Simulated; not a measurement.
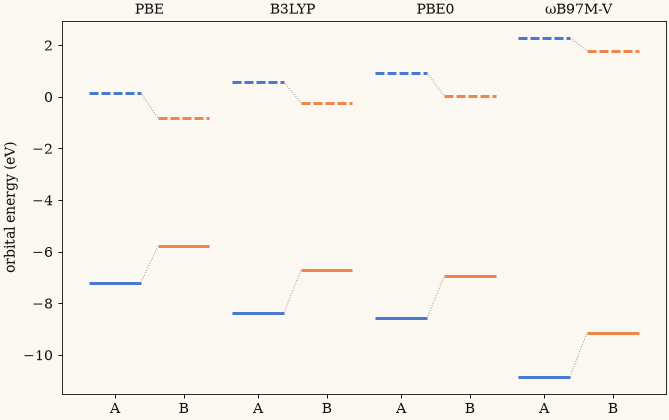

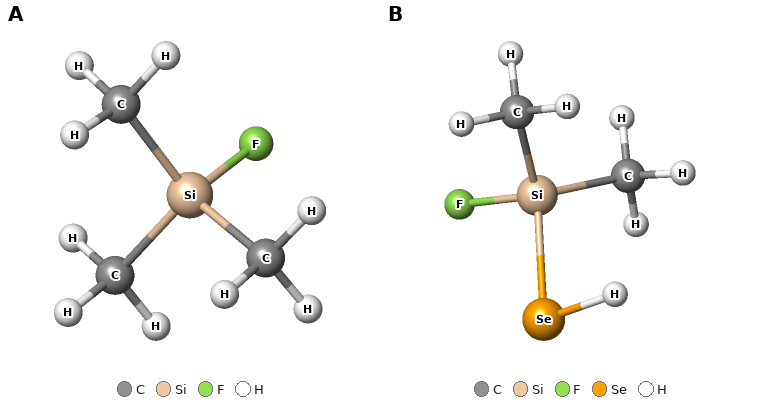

One change: A, C₃H₉FSi (SMILES C[Si](C)(C)F), becomes B, C₂H₇FSeSi (SMILES C[Si](C)(F)[SeH]). CH₃ on Si is replaced by SeH. HOMO (solid) and LUMO (dashed) computed in def2-TZVPP at PBE0-D4/def2-TZVP geometries, both minima by their frequencies, gas phase. Empty levels above zero depend strongly on the basis.

What does the change do to HOMO and LUMO?

Answer. PBE: the HOMO rises by 1.41 eV, the LUMO falls by 0.99 eV, and the separation goes from 7.36 to 4.96 eV. B3LYP: the HOMO rises by 1.66 eV, the LUMO falls by 0.81 eV, and the separation goes from 8.95 to 6.49 eV. PBE0: the HOMO rises by 1.62 eV, the LUMO falls by 0.88 eV, and the separation goes from 9.50 to 7.00 eV. ωB97M-V: the HOMO rises by 1.71 eV, the LUMO falls by 0.49 eV, and the separation goes from 13.12 to 10.92 eV.

Do the functionals agree on the effect?

Answer. They agree on the direction for both levels; the HOMO shift lies between 1.41 and 1.71 eV and the LUMO shift between −0.99 and −0.49 eV, while the separations themselves differ by up to 6.0 eV between functionals.
